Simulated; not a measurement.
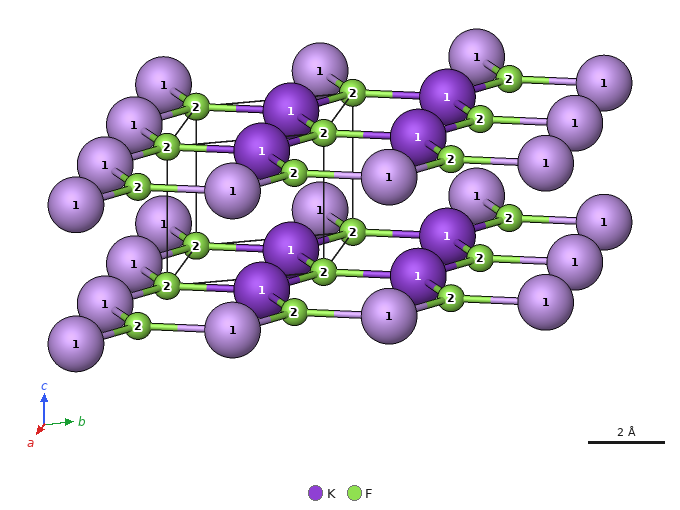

The input geometry (ball-and-stick view of the cell of the calculation, repeated 2 × 2 × 1, seen slightly off an axis; neighbours outside the cell are drawn fainter; atoms are numbered from 1 in the order of the input). An atom can appear more than once, as a periodic image. Near neighbours in the periodic cell (some may lie outside the picture): K has 3 F at 2.53 Å; F has 3 K at 2.53 Å.

KF: geometry relaxation (part 1 of 3)

- system: KF (P-6m2, 2 atoms in the cell)
- method: DFT, PBE, dispersion d3bj, plane waves, PAW, no spin polarisation

The structure was made by a generator, so it may or may not be a known phase. Figures and captions count atoms from 1; the log counts them from 0 in places.

The input:
```yaml
crystal:
  lattice:
    - [4.38843011, 0.0, 0.0]
    - [-2.19421506, 3.80049196, 0.0]
    - [0.0, 0.0, 3.78]
  atoms:
    - { symbol: K, position: [0.33333333, 0.66666667, 0.0] }
    - { symbol: F, position: [0.0, 0.0, 0.0] }
basis:
  ecutwfc: 420
kpoints:
  mp_grid: { grid: [6, 6, 6] }
hamiltonian:
  xc: pbe
  dispersion: d3bj
scf:
  occupations: { method: gaussian, width: 0.02 }
output:
  forces: true
  eigenvalues: true
  stress: true
relax:
  adjacent_minimum: "off"
  f_tol: 0.02
  max_steps: 80
  cell: { stress_tol: 0.05 }
  max_displacement: 0.1
```

Launched with:
```bash
dft run input.yaml --threads 1 --pin off --max-ram 2560MiB --backend cpu --events-out ev --progress --plain --runs-dir out
```

The program's output:
```
Engine: dft, x86_64-unknown-linux-gnu
Pseudopotentials: kind: paw
Pseudopotential: K, paw, valence charge 9, recommended cutoff 420 eV (normal), K.paw
Pseudopotential: F, paw, valence charge 7, recommended cutoff 420 eV (normal), F.paw
Functional definition: PBE
  parameter kappa = 0.804
  parameter beta = 0.06672455060314922
  exchange = pbe_x(kappa = kappa, mu = beta*pi^2/3)
  correlation = pbe_c(beta = beta)
Crystal: 2 atoms, lattice volume = 63.044 Å³
Basis set: ecut = 420 eV, 1255 PW (Γ), exchange–correlation on 60×60×54 points (8 copies of the dense FFT grid, shifted against one another)
Bands: 12, of which v1, the nominal top of the filled ones, is band 8 counted from 1 (7 counted from 0)
Symmetry: 12 space group operations
Space group: P-6m2 (ITA 187), of the structure as read, at distance tolerance 4.0e-5 Å
k-points: 28 of 216 (time reversal used)
Non-local potential: K, projectors of the file, l = 0: 3, l = 1: 2, l = 2: 2
Non-local potential: F, projectors of the file, l = 0: 2, l = 1: 2, l = 2: 1
PAW form: soft (Blöchl's): semilocal exchange-correlation on the pseudo side does not see the compensation charge
PAW one-centre angular grid: K, 110 points (default); XC on 64 Gauss nodes
PAW one-centre angular grid: F, 110 points (default); XC on 64 Gauss nodes
Initial density: superposition of atomic densities (neutral atoms: chi_scale 0, normalization atom), corrected by the library's trained network
Initial wavefunctions: pseudopotential atomic-orbital guess
Functional: x = pbe(κ = 0.804, μ = 0.2195149727645171), c = pbe(β = 0.06672455060314922)
SCF iter   1: F=—  HF=-2348.478713 eV  |F-HF|=—  |Δ(HF+E_count)|=         —  Δρ=1.04e-3  dr2=7.29e-4  ethr=1.77e-3  ⟨swp⟩=6.2  Hψ=2261  notcnv=0
preconditioner: auto → none  [insulator: Δε(μ)=4.101 eV  Ē_g=15.932 eV  σ=0.020 eV  W_gap=1.00  n_scr=8 (ndim 8)  ℏωp=17.5 eV  f_vac=0.400  D(μ)=0.00/eV (n_scr^D=0)  ε∞_Penn≈2.2]
SCF iter   2: F=—  HF=-2348.478978 eV  |F-HF|=—  |Δ(HF+E_count)|=   2.65e-4  Δρ=1.13e-3  dr2=4.96e-4  ethr=4.56e-6  ⟨swp⟩=2.0  Hψ=871  notcnv=0
SCF iter   3: F=—  HF=-2348.478944 eV  |F-HF|=—  |Δ(HF+E_count)|=   3.37e-5  Δρ=2.34e-4  dr2=2.45e-5  ethr=3.10e-6  ⟨swp⟩=2.0  Hψ=508  notcnv=0
SCF iter   4: F=—  HF=-2348.479217 eV  |F-HF|=—  |Δ(HF+E_count)|=   2.73e-4  Δρ=8.63e-5  dr2=4.07e-6  ethr=1.53e-7  ⟨swp⟩=2.0  Hψ=664  notcnv=0
SCF iter   5: F=—  HF=-2348.479223 eV  |F-HF|=—  |Δ(HF+E_count)|=   5.77e-6  Δρ=3.71e-5  dr2=5.38e-7  ethr=2.54e-8  ⟨swp⟩=2.6  Hψ=562  notcnv=0
SCF iter   6: F=-2348.479223 eV  HF=-2348.479223 eV  |F-HF|=2.48e-8  |Δ(HF+E_count)|=   3.48e-7  Δρ=1.26e-5  dr2=6.04e-8  ethr=6.25e-10  ⟨swp⟩=5.5  Hψ=1582  notcnv=0
SCF 1 converged in 6 iterations: F = -2348.479223 eV  dr2 = 6.04e-8
  greatest PAW one-centre occupation: 0.987 electrons in one spin orbital (limit 2), on the K atom at site 0 (counted from 0), in its partial waves of l = 0
relax step   1: F+E_penalty+E_count = -2348.47922335 eV  Δ(F+E_penalty+E_count) = +0.000e0 eV  max|allowed force component| = 9.252e-18 eV/Å  Δτ_max = 0.0000 Å  P = -1.138 GPa  Ω = 63.044 Å³  (6 SCF iters, dr2 threshold 1.00e-7 eV, accepted)
Crystal: 2 atoms, lattice volume = 61.250 Å³
Basis set: ecut = 420 eV, 1195 PW (Γ), exchange–correlation on 60×60×54 points (8 copies of the dense FFT grid, shifted against one another)
Initial density: handed on by an earlier stage of this run
Initial wavefunctions: those handed on with the density
iter 1 solved again at ethr=1.93e-5 eV; its pass at ethr=3.10e-3 eV (dr2=3.09e-3 eV) is discarded
SCF iter   1: F=—  HF=-2348.513933 eV  |F-HF|=—  |Δ(HF+E_count)|=         —  Δρ=2.18e-3  dr2=3.31e-3  ethr=1.93e-5  ⟨swp⟩=2.0  Hψ=2641  notcnv=0
preconditioner: auto → none  [insulator: Δε(μ)=4.271 eV  Ē_g=16.062 eV  σ=0.020 eV  W_gap=1.00  n_scr=8 (ndim 8)  ℏωp=17.8 eV  f_vac=0.397  D(μ)=0.00/eV (n_scr^D=0)  ε∞_Penn≈2.2]
SCF iter   2: F=—  HF=-2348.512880 eV  |F-HF|=—  |Δ(HF+E_count)|=   1.05e-3  Δρ=1.15e-3  dr2=5.04e-4  ethr=1.93e-5  ⟨swp⟩=2.0  Hψ=622  notcnv=0
SCF iter   3: F=—  HF=-2348.512866 eV  |F-HF|=—  |Δ(HF+E_count)|=   1.39e-5  Δρ=7.53e-4  dr2=2.39e-4  ethr=3.15e-6  ⟨swp⟩=2.0  Hψ=644  notcnv=0
SCF iter   4: F=—  HF=-2348.512811 eV  |F-HF|=—  |Δ(HF+E_count)|=   5.47e-5  Δρ=2.15e-4  dr2=1.51e-5  ethr=1.49e-6  ⟨swp⟩=2.0  Hψ=551  notcnv=0
SCF iter   5: F=—  HF=-2348.512917 eV  |F-HF|=—  |Δ(HF+E_count)|=   1.06e-4  Δρ=4.61e-5  dr2=5.66e-7  ethr=9.43e-8  ⟨swp⟩=3.0  Hψ=593  notcnv=0
SCF iter   6: F=-2348.512917 eV  HF=-2348.512917 eV  |F-HF|=4.70e-10  |Δ(HF+E_count)|=   2.17e-7  Δρ=4.32e-6  dr2=5.20e-9  ethr=1.25e-9  ⟨swp⟩=5.1  Hψ=1486  notcnv=0
SCF 2 converged in 6 iterations: F = -2348.512917 eV  dr2 = 5.20e-9
relax step   2: F+E_penalty+E_count = -2348.51291688 eV  Δ(F+E_penalty+E_count) = -3.369e-2 eV  max|allowed force component| = 5.089e-17 eV/Å  Δτ_max = 0.0000 Å  P = +0.097 GPa  Ω = 61.250 Å³  energy of the carried Pulay correction = +2.171e-3 eV  (6 SCF iters, dr2 threshold 2.00e-7 eV, accepted)
Crystal: 2 atoms, lattice volume = 61.859 Å³
Basis set: ecut = 420 eV, 1207 PW (Γ), exchange–correlation on 60×60×54 points (8 copies of the dense FFT grid, shifted against one another)
iter 1 solved again at ethr=4.69e-6 eV; its pass at ethr=3.10e-3 eV (dr2=7.51e-4 eV) is discarded
SCF iter   1: F=—  HF=-2348.515031 eV  |F-HF|=—  |Δ(HF+E_count)|=         —  Δρ=1.28e-3  dr2=8.60e-4  ethr=4.69e-6  ⟨swp⟩=1.9  Hψ=2616  notcnv=0
preconditioner: auto → none  [insulator: Δε(μ)=4.357 eV  Ē_g=16.056 eV  σ=0.020 eV  W_gap=1.00  n_scr=8 (ndim 8)  ℏωp=17.7 eV  f_vac=0.410  D(μ)=0.00/eV (n_scr^D=0)  ε∞_Penn≈2.2]
SCF iter   2: F=—  HF=-2348.514874 eV  |F-HF|=—  |Δ(HF+E_count)|=   1.56e-4  Δρ=1.05e-3  dr2=3.45e-4  ethr=4.69e-6  ⟨swp⟩=2.0  Hψ=621  notcnv=0
SCF iter   3: F=—  HF=-2348.514788 eV  |F-HF|=—  |Δ(HF+E_count)|=   8.60e-5  Δρ=2.88e-4  dr2=2.65e-5  ethr=2.16e-6  ⟨swp⟩=2.0  Hψ=508  notcnv=0
SCF iter   4: F=—  HF=-2348.514912 eV  |F-HF|=—  |Δ(HF+E_count)|=   1.23e-4  Δρ=3.79e-5  dr2=3.67e-7  ethr=1.66e-7  ⟨swp⟩=3.0  Hψ=596  notcnv=0
SCF iter   5: F=-2348.514912 eV  HF=-2348.514912 eV  |F-HF|=5.71e-9  |Δ(HF+E_count)|=   1.20e-7  Δρ=6.57e-6  dr2=8.10e-9  ethr=1.25e-9  ⟨swp⟩=5.0  Hψ=1553  notcnv=0
SCF 3 converged in 5 iterations: F = -2348.514912 eV  dr2 = 8.10e-9
relax step   3: F+E_penalty+E_count = -2348.51491196 eV  Δ(F+E_penalty+E_count) = -1.995e-3 eV  max|allowed force component| = 6.476e-17 eV/Å  Δτ_max = 0.0000 Å  P = +0.214 GPa  Ω = 61.859 Å³  energy of the carried Pulay correction = +1.406e-3 eV  (5 SCF iters, dr2 threshold 2.00e-7 eV, accepted)
Crystal: 2 atoms, lattice volume = 63.321 Å³
Basis set: ecut = 420 eV, 1231 PW (Γ), exchange–correlation on 60×60×54 points (8 copies of the dense FFT grid, shifted against one another)
iter 1 solved again at ethr=1.47e-5 eV; its pass at ethr=3.10e-3 eV (dr2=2.35e-3 eV) is discarded
SCF iter   1: F=—  HF=-2348.515368 eV  |F-HF|=—  |Δ(HF+E_count)|=         —  Δρ=1.88e-3  dr2=2.40e-3  ethr=1.47e-5  ⟨swp⟩=1.8  Hψ=2539  notcnv=0
preconditioner: auto → none  [insulator: Δε(μ)=4.363 eV  Ē_g=16.009 eV  σ=0.020 eV  W_gap=1.00  n_scr=8 (ndim 8)  ℏωp=17.5 eV  f_vac=0.417  D(μ)=0.00/eV (n_scr^D=0)  ε∞_Penn≈2.2]
SCF iter   2: F=—  HF=-2348.514644 eV  |F-HF|=—  |Δ(HF+E_count)|=   7.24e-4  Δρ=1.71e-3  dr2=9.25e-4  ethr=1.47e-5  ⟨swp⟩=2.0  Hψ=644  notcnv=0
SCF iter   3: F=—  HF=-2348.514389 eV  |F-HF|=—  |Δ(HF+E_count)|=   2.55e-4  Δρ=4.17e-4  dr2=7.22e-5  ethr=5.78e-6  ⟨swp⟩=2.0  Hψ=567  notcnv=0
SCF iter   4: F=—  HF=-2348.514511 eV  |F-HF|=—  |Δ(HF+E_count)|=   1.22e-4  Δρ=7.28e-5  dr2=1.73e-6  ethr=4.51e-7  ⟨swp⟩=2.5  Hψ=531  notcnv=0
SCF iter   5: F=-2348.514510 eV  HF=-2348.514510 eV  |F-HF|=1.95e-8  |Δ(HF+E_count)|=   3.27e-7  Δρ=1.28e-5  dr2=3.87e-8  ethr=1.25e-9  ⟨swp⟩=5.9  Hψ=1622  notcnv=0
SCF 4 converged in 5 iterations: F = -2348.514510 eV  dr2 = 3.87e-8
relax step   4: F+E_penalty+E_count = -2348.51451034 eV  Δ(F+E_penalty+E_count) = +4.016e-4 eV  max|allowed force component| = 3.238e-17 eV/Å  Δτ_max = 0.0000 Å  P = +0.013 GPa  Ω = 63.321 Å³  energy of the carried Pulay correction = -3.845e-4 eV  (5 SCF iters, dr2 threshold 2.00e-7 eV, accepted)
Initial wavefunctions: pseudopotential atomic-orbital guess (no wavefunctions were taken with the density)
iter 1 solved again at ethr=3.55e-7 eV; its pass at ethr=3.10e-3 eV (dr2=5.68e-5 eV) is discarded
SCF iter   1: F=—  HF=-2348.518380 eV  |F-HF|=—  |Δ(HF+E_count)|=         —  Δρ=4.24e-4  dr2=1.50e-5  ethr=3.55e-7  ⟨swp⟩=3.0  Hψ=3106  notcnv=0
preconditioner: auto → none  [insulator: Δε(μ)=4.303 eV  Ē_g=15.989 eV  σ=0.020 eV  W_gap=1.00  n_scr=8 (ndim 8)  ℏωp=17.5 eV  f_vac=0.417  D(μ)=0.00/eV (n_scr^D=0)  ε∞_Penn≈2.2]
SCF iter   2: F=—  HF=-2348.518762 eV  |F-HF|=—  |Δ(HF+E_count)|=   3.82e-4  Δρ=1.97e-4  dr2=3.18e-6  ethr=9.36e-8  ⟨swp⟩=2.0  Hψ=638  notcnv=0
SCF iter   3: F=—  HF=-2348.518850 eV  |F-HF|=—  |Δ(HF+E_count)|=   8.83e-5  Δρ=7.48e-5  dr2=1.93e-6  ethr=1.99e-8  ⟨swp⟩=2.0  Hψ=597  notcnv=0
SCF iter   4: F=—  HF=-2348.518853 eV  |F-HF|=—  |Δ(HF+E_count)|=   2.32e-6  Δρ=1.55e-5  dr2=5.50e-8  ethr=1.20e-8  ⟨swp⟩=2.0  Hψ=532  notcnv=0
SCF iter   5: F=—  HF=-2348.518853 eV  |F-HF|=—  |Δ(HF+E_count)|=   2.22e-7  Δρ=2.75e-6  dr2=2.32e-9  ethr=3.44e-10  ⟨swp⟩=2.0  Hψ=532  notcnv=0
SCF iter   6: F=—  HF=-2348.518853 eV  |F-HF|=—  |Δ(HF+E_count)|=   5.10e-9  Δρ=8.89e-7  dr2=3.69e-10  ethr=1.45e-11  ⟨swp⟩=2.4  Hψ=481  notcnv=0
SCF iter   7: F=-2348.518853 eV  HF=-2348.518853 eV  |F-HF|=5.46e-12  |Δ(HF+E_count)|=  4.82e-11  Δρ=1.54e-7  dr2=1.18e-11  ethr=1.00e-12  ⟨swp⟩=4.0  Hψ=1512  notcnv=0
SCF 5 converged in 7 iterations: F = -2348.518853 eV  dr2 = 1.18e-11
relax step   5: F+E_penalty+E_count = -2348.51885275 eV  Δ(F+E_penalty+E_count) = -4.342e-3 eV  max|allowed force component| = 1.850e-17 eV/Å  Δτ_max = 0.0000 Å  P = +0.116 GPa  Ω = 63.321 Å³  stress off target by 3.63e-1 GPa  SCF on the basis re-selected at this cell (its energy is not comparable with the rows above)  (7 SCF iters)
basis re-selected at this cell: Δ(F+E_penalty+E_count) = -4.342e-3 eV, ΔP = +0.103 GPa vs the last step (what re-selecting the basis moved, of the pressure what is left beyond the Pulay correction that the steps carried, after the strain that the cell walked since its last selection, with what the two solves' SCF thresholds leave and, on support functions, any second-order correction that the steps lacked; it is no measure of the basis error at this ecutwfc). This SCF's stress stands 3.63e-1 GPa from its target on what of the cell is left free (relax.cell.stress_tol is 5.00e-2 GPa) and its largest allowed force component is 1.85e-17 eV/Å (relax.f_tol is 2.00e-2 eV/Å): not within both, so this SCF does not close the relaxation
Crystal: 2 atoms, lattice volume = 64.508 Å³
Basis set: ecut = 420 eV, 1243 PW (Γ), exchange–correlation on 60×60×54 points (8 copies of the dense FFT grid, shifted against one another)
iter 1 solved again at ethr=1.07e-5 eV; its pass at ethr=3.10e-3 eV (dr2=1.71e-3 eV) is discarded
SCF iter   1: F=—  HF=-2348.519945 eV  |F-HF|=—  |Δ(HF+E_count)|=         —  Δρ=1.64e-3  dr2=1.74e-3  ethr=1.07e-5  ⟨swp⟩=1.9  Hψ=2550  notcnv=0
preconditioner: auto → none  [insulator: Δε(μ)=4.365 eV  Ē_g=15.975 eV  σ=0.020 eV  W_gap=1.00  n_scr=8 (ndim 8)  ℏωp=17.3 eV  f_vac=0.428  D(μ)=0.00/eV (n_scr^D=0)  ε∞_Penn≈2.2]
SCF iter   2: F=—  HF=-2348.519450 eV  |F-HF|=—  |Δ(HF+E_count)|=   4.95e-4  Δρ=1.45e-3  dr2=6.91e-4  ethr=1.07e-5  ⟨swp⟩=2.0  Hψ=644  notcnv=0
SCF iter   3: F=—  HF=-2348.519261 eV  |F-HF|=—  |Δ(HF+E_count)|=   1.89e-4  Δρ=3.55e-4  dr2=5.06e-5  ethr=4.32e-6  ⟨swp⟩=2.0  Hψ=538  notcnv=0
SCF iter   4: F=—  HF=-2348.519416 eV  |F-HF|=—  |Δ(HF+E_count)|=   1.55e-4  Δρ=5.48e-5  dr2=9.82e-7  ethr=3.16e-7  ⟨swp⟩=2.6  Hψ=564  notcnv=0
SCF iter   5: F=-2348.519416 eV  HF=-2348.519416 eV  |F-HF|=1.12e-8  |Δ(HF+E_count)|=   1.62e-7  Δρ=1.05e-5  dr2=2.42e-8  ethr=1.25e-9  ⟨swp⟩=5.5  Hψ=1595  notcnv=0
SCF 6 converged in 5 iterations: F = -2348.519416 eV  dr2 = 2.42e-8
relax step   6: F+E_penalty+E_count = -2348.51941625 eV  Δ(F+E_penalty+E_count) = -5.635e-4 eV  max|allowed force component| = 3.238e-17 eV/Å  Δτ_max = 0.0000 Å  P = +0.100 GPa  Ω = 64.508 Å³  energy of the carried Pulay correction = -1.523e-3 eV  (5 SCF iters, dr2 threshold 2.00e-7 eV, accepted)
Crystal: 2 atoms, lattice volume = 66.128 Å³
Basis set: ecut = 420 eV, 1279 PW (Γ), exchange–correlation on 60×60×54 points (8 copies of the dense FFT grid, shifted against one another)
iter 1 solved again at ethr=1.73e-5 eV; its pass at ethr=3.10e-3 eV (dr2=2.77e-3 eV) is discarded
```

The run behind this (2 atoms in its input) needed 66 s of wall time on one thread of Intel Xeon at 2.5 GHz (Skylake/Cascade Lake), with a peak memory of 0.35 GiB. The host was shared with other jobs. The program was a development build.
